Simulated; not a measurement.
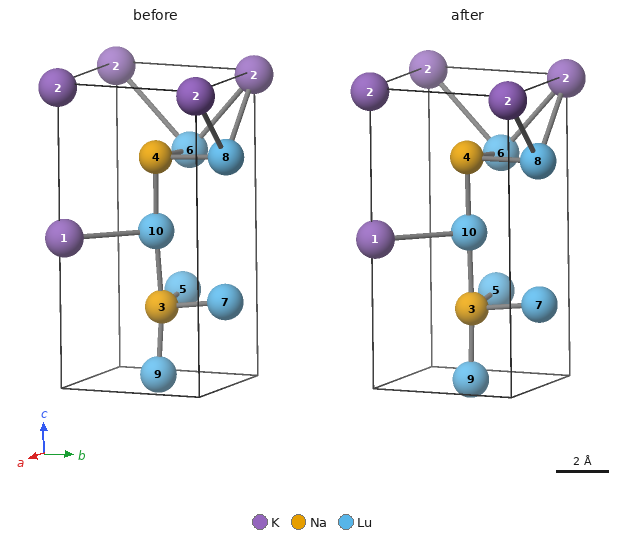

The structure of crystalline KNaLu₃ (a generated structure, set up in P1) (coarse preliminary run) before (left) and after (right) a relaxation, at one scale.

Style: ball-and-stick. Shown: the cell of the calculation, slightly off an axis.

These are results of DFT PBE, scalar-relativistic, plane waves, PAW, not measurements. Set-up: plane-wave cutoff 420 eV; k-point mesh 4 × 4 × 2; occupations gaussian; smearing width 0.2 eV; no spin polarisation; cell and atoms relaxed; force threshold 0.025 eV/Å; at most 60 steps.

### Describe what moved and what it gained.

The run was cut off at its time limit before the relaxation converged, so the last structure is only a point on the way. The energy falls by 0.794 eV per cell of the calculation in 1 geometry step. Largest force component: 1.8 eV/Å at the start, 0.78 eV/Å at the end. Pressure: 0.55 GPa at the start and 0.25 GPa at the end. The largest move relative to the cell is that of Lu9, 0.19 Å along [−1 0 −3]. By element the largest moves are Lu 0.19 Å, Na 0.13 Å, K 0.07 Å. The volume changes by −1.2 %, with a 5.677 → 5.691 Å (+0.3 %), b 5.769 → 5.774 Å (+0.1 %), c 12.014 → 11.831 Å (−1.5 %), β 88.3° → 88.5°, γ 90.9° → 90.8°. Some distances before and after: Na4–Lu9 3.455 → 3.087 Å, Na3–Lu5 2.542 → 2.750 Å, Na3–Lu5 (another image) 3.179 → 2.977 Å, Na3–Lu7 2.645 → 2.796 Å. Among the angles between lasting bonds that change: K2–Lu9–K2 166.0° → 172.4°, K2–Lu9–Na3 100.4° → 94.8°, Lu9–Na3–Lu10 171.5° → 176.9°. The space group stays P1 (No. 1).

Cost: the PBE cell relaxation behind this (10 atoms in its input) was stopped at its time limit after 6.1 min of wall time on one thread of Arm Neoverse V1, with a peak memory of 0.94 GiB. Command: `dft run input.yaml --threads 1 --pin off --max-ram 2048MiB --backend cpu --events-out ev --progress --plain --runs-dir out`. The host was shared, so the time is rough. The program was a development build.
